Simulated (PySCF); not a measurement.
# C3H7NO: the cost of one run

Method: levels as typed in each script, gas phase, geometry from start geometry of a pair search; program: PySCF 2.14.0.

## Step 1: Where the work starts

SMILES `COC.C#N`, 12 atoms, charge 0, spin multiplicity 1.

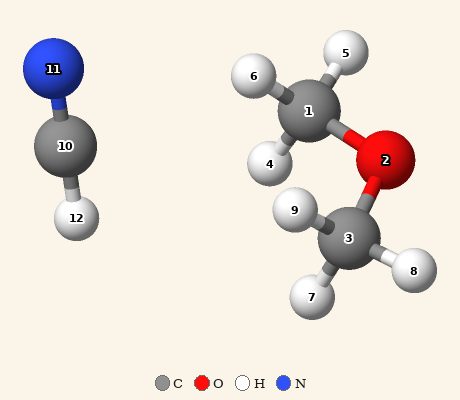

The structure; carbon grey, oxygen red, hydrogen white, nitrogen blue; atoms are numbered from 1 in the order of the file.

As a file:

```
atom    x (Å)    y (Å)    z (Å)
  C1  -1.0438  -1.1602  -0.1974
  O2  -1.9117  -0.1660   0.2807
  C3  -1.4495   1.1342   0.0271
  H4  -0.9151  -1.0868  -1.2858
  H5  -1.5012  -2.1162   0.0470
  H6  -0.0569  -1.0945   0.2794
  H7  -1.3481   1.3181  -1.0517
  H8  -2.1911   1.8156   0.4390
  H9  -0.4791   1.3143   0.5099
 C10   2.4011   0.3021  -0.3999
 N11   2.9162  -0.1755   0.4960
 H12   1.9251   0.7489  -1.2338
```

## Step 2: Binding of the two fragments (HF/6-31g*)

Contents of input.py:

```python
import numpy as np
from pyscf import gto, scf, dft
from pyscf.scf import atom_ks, atom_hf
from scipy.linalg import block_diag
from pyscf.dispersion import dftd3

def solve(mol, dm0=None, hcore=None):
    mf = scf.UHF(mol) if mol.spin else scf.RHF(mol)
    mf = mf.density_fit(auxbasis='def2-universal-jkfit')
    mf.conv_tol, mf.max_cycle = 1e-8, 80
    if hcore is not None:
        mf.get_hcore = lambda *args: hcore
    mf.kernel(dm0)
    if not mf.converged:
        mf = mf.newton().run(mf.mo_coeff, mf.mo_occ, max_cycle=30)
    assert mf.converged, 'SCF not converged'
    return mf

mol = gto.M(atom='''
C     -1.04381    -1.16021    -0.19736
O     -1.91170    -0.16597     0.28065
C     -1.44953     1.13423     0.02705
H     -0.91514    -1.08676    -1.28582
H     -1.50125    -2.11620     0.04702
H     -0.05694    -1.09451     0.27936
H     -1.34813     1.31813    -1.05172
H     -2.19115     1.81564     0.43897
H     -0.47907     1.31432     0.50987
C      2.40110     0.30211    -0.39990
N      2.91622    -0.17550     0.49604
H      1.92513     0.74885    -1.23385
''', basis='6-31g*', charge=0, spin=0, verbose=4)
mol_a = gto.M(atom='''
C     -1.04381    -1.16021    -0.19736
O     -1.91170    -0.16597     0.28065
C     -1.44953     1.13423     0.02705
H     -0.91514    -1.08676    -1.28582
H     -1.50125    -2.11620     0.04702
H     -0.05694    -1.09451     0.27936
H     -1.34813     1.31813    -1.05172
H     -2.19115     1.81564     0.43897
H     -0.47907     1.31432     0.50987
ghost-C      2.40110     0.30211    -0.39990
ghost-N      2.91622    -0.17550     0.49604
ghost-H      1.92513     0.74885    -1.23385
''', basis='6-31g*', charge=0, spin=0, verbose=4)
mol_b = gto.M(atom='''
ghost-C     -1.04381    -1.16021    -0.19736
ghost-O     -1.91170    -0.16597     0.28065
ghost-C     -1.44953     1.13423     0.02705
ghost-H     -0.91514    -1.08676    -1.28582
ghost-H     -1.50125    -2.11620     0.04702
ghost-H     -0.05694    -1.09451     0.27936
ghost-H     -1.34813     1.31813    -1.05172
ghost-H     -2.19115     1.81564     0.43897
ghost-H     -0.47907     1.31432     0.50987
C      2.40110     0.30211    -0.39990
N      2.91622    -0.17550     0.49604
H      1.92513     0.74885    -1.23385
''', basis='6-31g*', charge=0, spin=0, verbose=4)
ab, a, b = solve(mol), solve(mol_a), solve(mol_b)
e_int = ab.e_tot - a.e_tot - b.e_tot
print('counterpoise-corrected interaction energy / kcal/mol', e_int * 627.5095)
def disp(atoms, charge):
    m = gto.M(atom=atoms, charge=charge, basis='sto-3g', spin=None, unit='Bohr', verbose=0)
    return dftd3.DFTD3Dispersion(m, xc='hf', version='d3bj').get_dispersion()['energy']
e_disp = disp(mol._atom, mol.charge) - disp(mol._atom[:9], mol_a.charge) - disp(mol._atom[9:], mol_b.charge)
print('D3(BJ) part / kcal/mol', e_disp * 627.5095)
# spherically averaged free atoms, for the promolecule
atm = scf.atom_hf.get_atm_nrhf(mol)
pro = block_diag(*[(atm[a[0]][2] * atm[a[0]][3]) @ atm[a[0]][2].T for a in mol._atom])
np.savez('result.npz', e_int=e_int, e_disp=e_disp, dm_a=a.make_rdm1(), dm_b=b.make_rdm1(), c=ab.mo_coeff, occ=ab.mo_occ, eps=ab.mo_energy, pro=pro, d=[f.dip_moment(verbose=0) for f in (ab, a, b)])
```

The run is started by

```console
$ OMP_NUM_THREADS=1 python input.py
```

What time and memory should one allow on 1 thread of Arm Neoverse V2, shared host?

About 1.9 s, with a peak of 0.17 GiB.
